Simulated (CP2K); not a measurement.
**PM3 run of C3H2ClSSe+ (SMILES Clc1cs[cH+][se]1)**

Aim: the energy difference between two shapes of C3H2ClSSe+ at PM3, from 2 runs. 

The results are computed with CP2K 2026.2.

3 further runs of the same task are left out: 1 that didn't finish, 2 set aside as unsound or not needed.

## (1) Starting point

C3H2ClSSe+ has 8 atoms, charge +1, and is taken as a singlet. SMILES: `Clc1cs[cH+][se]1`. Geometry: a GFN2-xTB relaxation, a rough one for these elements and not checked as a minimum.

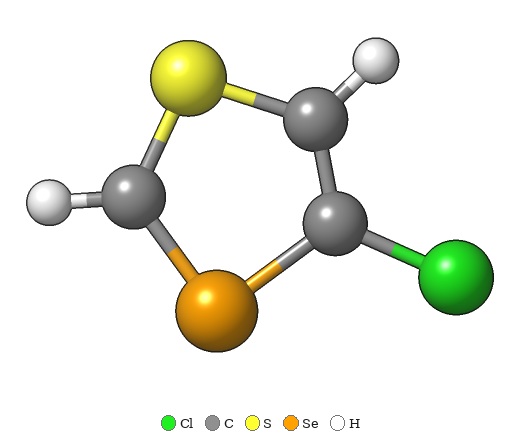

The structure, seen from a chosen angle (chlorine green, carbon grey, sulfur yellow, selenium orange, hydrogen white).

## (2) Energy and forces at PM3

The input, molecule.inp:

```
&GLOBAL
  PROJECT molecule
  RUN_TYPE ENERGY_FORCE
  PRINT_LEVEL MEDIUM
&END GLOBAL
&FORCE_EVAL
  METHOD QS
  &DFT
    CHARGE 1
    &QS
      METHOD PM3
      EPS_DEFAULT 1.0E-10
      &SE
        &COULOMB
          CUTOFF [angstrom] 50
          RC_RANGE [angstrom] 0
        &END COULOMB
        &EXCHANGE
          CUTOFF [angstrom] 50
          RC_RANGE [angstrom] 0
        &END EXCHANGE
      &END SE
    &END QS
    &POISSON
      PERIODIC NONE
      POISSON_SOLVER ANALYTIC
    &END POISSON
    &SCF
      SCF_GUESS ATOMIC
      EPS_SCF 1.0E-06
      MAX_SCF 150
      ADDED_MOS 2
      &DIAGONALIZATION
        ALGORITHM STANDARD
      &END DIAGONALIZATION
      &MIXING
        METHOD DIRECT_P_MIXING
        ALPHA 0.4
      &END MIXING
    &END SCF
    &PRINT
      &MOMENTS
        PERIODIC F
        REFERENCE COM
        MAX_MOMENT 1
      &END MOMENTS
      &MO ON
        ENERGIES T
        OCCUPATION_NUMBERS T
        NDIGITS 6
        &EACH
          QS_SCF 0
        &END EACH
        ADD_LAST NUMERIC
      &END MO
      &HIRSHFELD OFF
      &END HIRSHFELD
    &END PRINT
  &END DFT
  &SUBSYS
    &CELL
      ABC 19.6 18.2 20.4
      PERIODIC NONE
    &END CELL
    &COORD
      Cl     0.623230    -0.615750     2.656750
      C      0.211100    -0.224520     1.059960
      C      0.957300    -0.536630    -0.028770
      S      0.392600    -0.064570    -1.575670
      C     -1.015860     0.680030    -1.056000
      Se    -1.388880     0.712520     0.713750
      H      1.892620    -1.069260     0.022190
      H     -1.672100     1.118180    -1.792210
    &END COORD
    &TOPOLOGY
      &CENTER_COORDINATES
      &END CENTER_COORDINATES
    &END TOPOLOGY
  &END SUBSYS
  &PRINT
    &FORCES ON
    &END FORCES
  &END PRINT
&END FORCE_EVAL
```

Run with:

```bash
$ OMP_NUM_THREADS=1 cp2k.psmp molecule.inp > molecule.out
```

Standard output:

```text
CP2K| version string:                                       CP2K version 2026.2
[...]
 GLOBAL| Method name                                                        CP2K
[...]
 GLOBAL| Run type                                                   ENERGY_FORCE
[...]
                             - Atoms:                                          8
[...]
                             - Spherical basis functions:                     26
[...]
 Number of electrons:                                                         32
[...]
     1 P_Mix/Diag. 0.40E+00    0.0     0.73647406       -33.2291209787 -3.32E+01
[...]
    20 DIIS/Diag.  0.30E-06    0.0     0.00000078       -39.5157223833 -7.51E-12
  *** SCF run converged in    20 steps ***
  Core-core repulsion energy [eV]:                           2339.28015448326050
  Core Hamiltonian energy [eV]:                             -1609.08074701788883
  Two-electron integral energy [eV]:                        -3610.95379521496034
  Electronic energy [eV]:                                   -3414.55764462536899
  Total energy [eV]:                                        -1075.27749014210849
  Atomic reference energy [eV]:                              1084.50125056846014
  Heat of formation [kcal/mol]:                               212.70498535443716
[...]
 SE_DIPOLE| Moment [Debye]         -1.12178800       0.33980318       2.99872564
 SE_DIPOLE| Derivative [a.u.]       0.00000000       0.00000000       0.00000000
 ENERGY| Total FORCE_EVAL ( QS ) energy [hartree]            -39.515722383338826
 FORCES| Atomic forces [hartree/bohr]
 FORCES|   Atom     x               y               z               |f|
 FORCES|      1 -1.09004908E-02  9.11978207E-03 -3.00086402E-02   3.32040602E-02
 FORCES|      2  1.34059099E-02 -1.05331135E-02  3.05500408E-02   3.49852811E-02
 FORCES|      3 -2.18706770E-02  1.27334685E-02 -4.39388597E-03   2.56860656E-02
 FORCES|      4 -2.38528981E-02  1.19883122E-02  1.66641817E-02   3.14702293E-02
 FORCES|      5  3.28064123E-02 -1.79108201E-02 -1.12998626E-02   3.90479841E-02
 FORCES|      6  7.53883373E-03 -4.32246659E-03  1.79624513E-03   8.87379445E-03
 FORCES|      7  1.32674424E-02 -7.71512048E-03  2.39158796E-03   1.55327978E-02
 FORCES|      8 -1.03945324E-02  6.63995794E-03 -5.69966686E-03   1.35875512E-02
 FORCES| Sum    -1.22124533E-15  1.38777878E-16 -5.13478149E-16
 FORCES| Total atomic force                                       1.33205077E-15
[...]
```

It took 0.93 s on 1 thread of Intel Xeon 6975P-C (Granite Rapids), shared host; peak memory 0.18 GiB.

## (3) The distorted shape

The input, gas.inp:

```
&GLOBAL
  PROJECT gas
  RUN_TYPE ENERGY_FORCE
  PRINT_LEVEL MEDIUM
&END GLOBAL

&FORCE_EVAL
  METHOD QS
  &DFT
    CHARGE 1
    # Quickstep
    &QS
      METHOD PM3
      EPS_DEFAULT 1.0E-10
      &SE
        &COULOMB
          CUTOFF [angstrom] 50
          RC_RANGE [angstrom] 0
        &END COULOMB
        &EXCHANGE
          CUTOFF [angstrom] 50
          RC_RANGE [angstrom] 0
        &END EXCHANGE
      &END SE
    &END QS
    &POISSON
      PERIODIC NONE
      POISSON_SOLVER ANALYTIC
    &END POISSON
    # SCF settings
    &SCF
      SCF_GUESS ATOMIC
      EPS_SCF 1.0E-06
      MAX_SCF 150
      ADDED_MOS 2
      &DIAGONALIZATION
        ALGORITHM STANDARD
      &END DIAGONALIZATION
      &MIXING
        METHOD DIRECT_P_MIXING
        ALPHA 0.4
      &END MIXING
    &END SCF
    &PRINT
      &MOMENTS
        PERIODIC F
        REFERENCE COM
        MAX_MOMENT 1
      &END MOMENTS
      &MO ON
        ENERGIES T
        OCCUPATION_NUMBERS T
        NDIGITS 6
        &EACH
          QS_SCF 0
        &END EACH
        ADD_LAST NUMERIC
      &END MO
      &HIRSHFELD OFF
      &END HIRSHFELD
    &END PRINT
  &END DFT
  # atoms, cell and kinds
  &SUBSYS
    &CELL
      ABC 19.6 18.2 20.5
      PERIODIC NONE
    &END CELL
    &COORD
      Cl     0.626600    -0.599927     2.672665
      C      0.213270    -0.201980     1.095936
      C      0.960926    -0.509073    -0.065753
      S      0.400808    -0.085866    -1.623575
      C     -1.026678     0.683280    -1.055712
      Se    -1.397799     0.737621     0.733630
      H      1.928214    -1.059252     0.048787
      H     -1.667665     1.106425    -1.792560
    &END COORD
    &TOPOLOGY
      &CENTER_COORDINATES
      &END CENTER_COORDINATES
    &END TOPOLOGY
  &END SUBSYS
  &PRINT
    &FORCES ON
    &END FORCES
  &END PRINT
&END FORCE_EVAL
```

Run with:

```bash
$ OMP_NUM_THREADS=1 cp2k.psmp gas.inp > gas.out
```

Standard output:

```text
CP2K| version string:                                       CP2K version 2026.2
[...]
 GLOBAL| Method name                                                        CP2K
[...]
 GLOBAL| Run type                                                   ENERGY_FORCE
[...]
                             - Atoms:                                          8
[...]
                             - Spherical basis functions:                     26
[...]
 Number of electrons:                                                         32
[...]
     1 P_Mix/Diag. 0.40E+00    0.0     0.74040116       -33.2904785246 -3.33E+01
[...]
    20 DIIS/Diag.  0.23E-06    0.0     0.00000060       -39.5080298164 -4.73E-12
  *** SCF run converged in    20 steps ***
  Core-core repulsion energy [eV]:                           2319.62945251070641
  Core Hamiltonian energy [eV]:                             -1607.22193542892501
  Two-electron integral energy [eV]:                        -3574.95136366525094
  Electronic energy [eV]:                                   -3394.69761726155048
  Total energy [eV]:                                        -1075.06816475084406
  Atomic reference energy [eV]:                              1084.50125056846014
  Heat of formation [kcal/mol]:                               217.53214393457696
[...]
 SE_DIPOLE| Moment [Debye]         -1.22000454       0.48517841       2.72424576
 SE_DIPOLE| Derivative [a.u.]       0.00000000       0.00000000       0.00000000
 ENERGY| Total FORCE_EVAL ( QS ) energy [hartree]            -39.508029816419985
 FORCES| Atomic forces [hartree/bohr]
 FORCES|   Atom     x               y               z               |f|
 FORCES|      1 -9.03031141E-03  9.07630611E-03 -3.30855645E-02   3.54764772E-02
 FORCES|      2  3.40270873E-02 -1.66970801E-02 -2.50099848E-02   4.54107310E-02
 FORCES|      3 -2.54906275E-02  7.22879706E-03  4.69727344E-02   5.39301898E-02
 FORCES|      4 -3.48386051E-02  1.86487244E-02  3.95487344E-02   5.59071169E-02
 FORCES|      5  4.54825832E-02 -2.62402678E-02 -7.53372479E-03   5.30469042E-02
 FORCES|      6  1.59479113E-02 -8.19172000E-03 -7.10540435E-03   1.92854070E-02
 FORCES|      7 -9.14836696E-03  5.65302846E-03 -2.93834595E-03   1.11482387E-02
 FORCES|      8 -1.69496709E-02  1.05222119E-02 -1.08484445E-02   2.27089637E-02
 FORCES| Sum    -3.60822483E-16  4.71844785E-16  3.33066907E-16
 FORCES| Total atomic force                                       6.81002152E-16
[...]
```

Wall time 0.95 s (1 thread of Intel Xeon 6975P-C (Granite Rapids), shared host); peak memory 0.19 GiB.

## (4) What came out

At PM3:

| quantity | value |
| --- | --- |
| first shape: total energy | -39.51572 Eh |
| first shape: HOMO energy | -14.36 eV |
| first shape: LUMO energy | -7.46 eV |
| first shape: HOMO–LUMO gap | 6.90 eV |
| first shape: heat of formation at this unrelaxed shape | 212.7 kcal/mol |
| first shape: largest force on an atom | 2.008 eV/Å |
| distorted shape: total energy | -39.50803 Eh |
| distorted shape: HOMO energy | -14.21 eV |
| distorted shape: LUMO energy | -7.40 eV |
| distorted shape: HOMO–LUMO gap | 6.81 eV |
| distorted shape: heat of formation at this unrelaxed shape | 217.5 kcal/mol |
| distorted shape: largest force on an atom | 2.875 eV/Å |
| energy change with the atoms displaced | 0.209 eV |

With the atoms displaced the energy rises by 0.21 eV (4.8 kcal/mol). The first shape isn't relaxed at this level, so the change isn't measured from a minimum. The largest force (first shape) is 2.01 eV/Å: the shape isn't a stationary point for this species at this level.
